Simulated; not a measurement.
# Simulated scanning tunnelling microscopy of Cu(331)

Constant-current images of Cu(331), simulated with PBE, 24 × 12 k-points in the plane, at a sample bias of −1 V and +1 V. Heights count from the topmost atom.

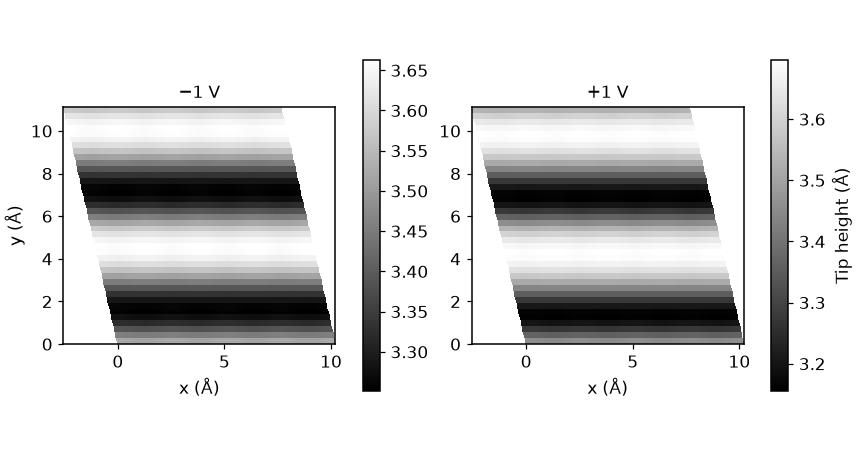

At −1 V, where electrons tunnel out of filled states of the sample, the tip stands highest along rows of Cu atoms, and its height varies by 0.41 Å. At +1 V, where electrons tunnel into empty states of the sample, the tip stands highest along rows of Cu atoms, and its height varies by 0.54 Å. Both polarities show the maximum at the same kind of site. The images rest on the density of states at the tip's centre (Tersoff–Hamann), without a real tip's shape or forces.

Run time: 3.9 min on 4 threads of Intel Xeon Platinum 8375C at 2.90GHz (Ice Lake), shared host (SCF and DOS, PBE, Cu, 11 atoms, k-mesh 24×12×1, cutoff 420 eV).
